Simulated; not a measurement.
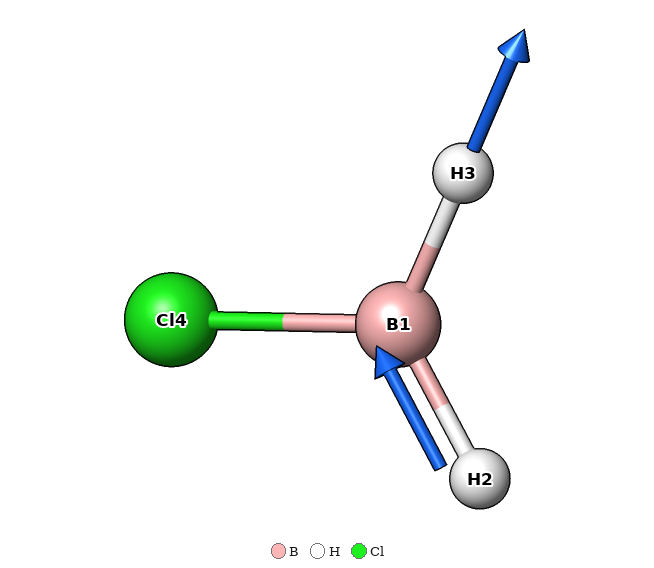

The arrows show one normal mode. Harmonic vibrations computed with RKS PBE0-D4/def2-TZVP at a stationary point of the same level.

Question: What kind of motion is it?

Answer: Mostly out-of-phase stretching of 2 B–H bonds.

Question: Estimate its harmonic wavenumber.

Answer: 2727 cm⁻¹; it is mode 6 of 6 counted from the lowest.

Cost: the PBE0-D4/def2-TZVP vibrational analysis behind this (4 atoms in its input) took 6 s on 4 threads of Intel Xeon at 2.5 GHz. The host was shared, and the program was a development build.
